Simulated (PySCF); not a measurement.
# Run report: C6H10, NMR shielding calculation

System: C6H10, SMILES CC(C)C1=CC1.
Method: GIAO PBE0/pcSseg-1 NMR shielding, non-relativistic, gas phase (PySCF 2.14.0).

The geometry comes from this level: GFN2-xTB, MD frame at 800 fs, 200 K. It belongs to a series of runs on one base structure; here: MD frame at 800 fs, 200 K. Figures and captions count atoms from 1; the log counts them from 0 in places.

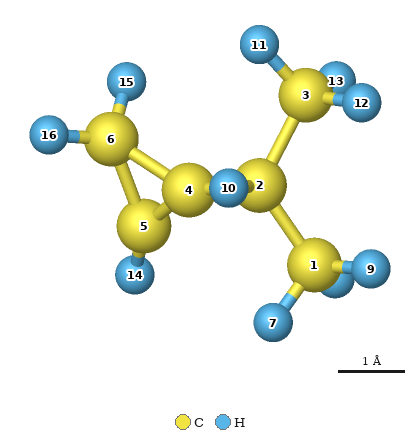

Figure 1. The structure (ball-and-stick view, seen at a tilt; atoms are numbered from 1 in the order of the input). Bond lengths as drawn: C–C 1.29 to 1.55 Å and C–H 1.07 to 1.13 Å.

### Results in brief

```csv
quantity,value
outcome,converged
total energy,−234.238400 hartree
HOMO,−6.78 eV
LUMO,0.46 eV
dipole moment,0.94 D
"isotropic shielding, C",54.4 to 180.4 ppm
"isotropic shielding, H",24.9 to 31.2 ppm
hardware,"1 CPU thread, shared host"
wall time,40 s
peak memory,0.74 GiB
```

### Input
```
{"job": {"kind": "nmr", "xc": "PBE0", "basis": "pcSseg-1", "pop": false}, "charge": 0, "multiplicity": 1}
C     -1.674700     0.708800     0.034800
C     -0.724900     0.395200     1.140300
C     -1.314000    -0.241400     2.427800
C      0.298400    -0.469100     0.578400
C      0.894900    -1.106600    -0.368700
C      1.525200    -1.251400     0.966500
H     -1.112800     1.303100    -0.718600
H     -2.052100    -0.159600    -0.547000
H     -2.510700     1.317500     0.322400
H     -0.216800     1.348000     1.474700
H     -0.525500    -0.248300     3.200800
H     -2.142700     0.430500     2.682100
H     -1.796600    -1.185800     2.293000
H      0.934500    -1.517200    -1.376600
H      1.344200    -2.144400     1.547000
H      2.499800    -0.820700     1.136600
```

The first line tells a small driver script what to run in PySCF; the rest is the geometry in Å.

Launch command:
```bash
OMP_NUM_THREADS=1 python <driver script> task.json out
```

### The program's output
```
coarse grid: 12720 points
cycle   1  E = -234.1557973525  dE =  7.795e-01  |g| = 4.021e-01  |ddm| = 3.445e+00
cycle   2  E = -234.1541091350  dE =  1.688e-03  |g| = 4.236e-01  |ddm| = 8.275e-01
cycle   3  E = -234.2011379426  dE = -4.703e-02  |g| = 3.187e-02  |ddm| = 4.495e-01
cycle   4  E = -234.2011121558  dE =  2.579e-05  |g| = 3.313e-02  |ddm| = 6.051e-02
cycle   5  E = -234.2013731392  dE = -2.610e-04  |g| = 4.932e-03  |ddm| = 3.518e-02
cycle   6  E = -234.2013788991  dE = -5.760e-06  |g| = 8.494e-04  |ddm| = 6.764e-03
final grid: 120968 points
cycle   7  E = -234.2383842110  dE = -3.043e-05  |g| = 7.645e-03  |ddm| = 3.706e-02
cycle   8  E = -234.2383806735  dE =  3.537e-06  |g| = 8.558e-03  |ddm| = 1.588e-02
cycle   9  E = -234.2383995535  dE = -1.888e-05  |g| = 1.066e-03  |ddm| = 8.291e-03
cycle  10  E = -234.2383998200  dE = -2.664e-07  |g| = 2.348e-04  |ddm| = 1.255e-03
cycle  11  E = -234.2383998329  dE = -1.297e-08  |g| = 4.097e-05  |ddm| = 2.849e-04
cycle  12  E = -234.2383998333  dE = -3.574e-10  |g| = 1.550e-05  |ddm| = 6.489e-05
```

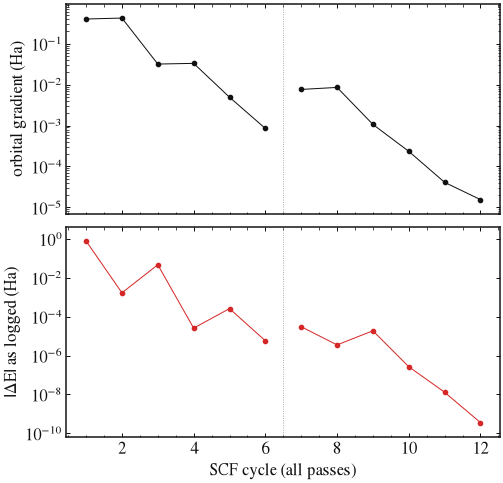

Figure 2. Convergence of the self-consistent field: orbital gradient and size of the energy change against the SCF cycle. The dotted line marks the change from a coarse to the final integration grid. The first 6 cycles use a coarse grid, the final grid takes over at cycle 7, and the field converges after 12 cycles in all.

```
converged SCF energy = -234.2383998333

GIAO shielding tensors (ppm)
atom      isotropic    diamagn.    paramagn.     s11        s22        s33       span
  0 C      165.886     248.088     -82.202    150.664    159.096    187.899     37.234
  1 C      154.189     243.989     -89.800    138.790    155.360    168.418     29.628
  2 C      165.224     244.902     -79.678    152.337    156.351    186.984     34.647
  3 C       54.447     260.267    -205.820    -83.289     87.740    158.891    242.180
  4 C       84.191     253.626    -169.436    -42.284    119.117    175.739    218.024
  5 C      180.444     252.943     -72.499    146.369    150.471    244.491     98.121
  6 H       29.484      30.938      -1.455     25.422     27.321     35.708     10.285
  7 H       29.794      30.517      -0.723     26.039     28.310     35.034      8.995
  8 H       30.853      30.353       0.500     26.168     28.491     37.902     11.734
  9 H       28.235      30.292      -2.057     23.947     26.413     34.345     10.397
 10 H       29.340      27.617       1.722     24.931     27.221     35.867     10.936
 11 H       30.239      27.929       2.310     25.903     28.708     36.106     10.203
 12 H       31.162      29.517       1.644     27.998     28.765     36.723      8.725
 13 H       24.940      32.202      -7.262     21.896     24.209     28.714      6.818
 14 H       31.160      31.884      -0.725     25.317     28.515     39.647     14.331
 15 H       30.921      31.924      -1.003     25.518     27.401     39.843     14.325
```

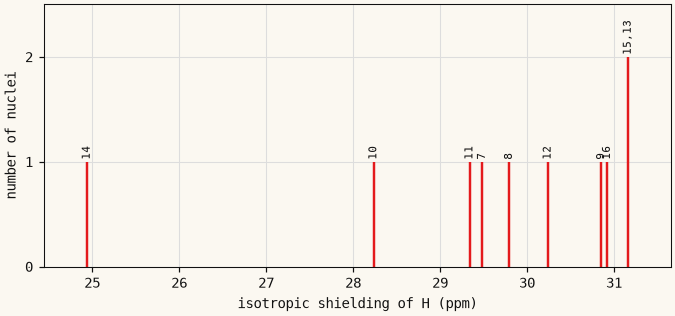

Figure 3. Isotropic shieldings of the hydrogen nuclei in this fixed geometry, labelled by atom number; shielding grows to the right, so chemical shift grows to the left. The least shielded is H14 (24.9 ppm), the most shielded H13 (31.2 ppm).

Hardware used: one thread of Intel Xeon at 2.5 GHz. The machine was shared with other jobs.
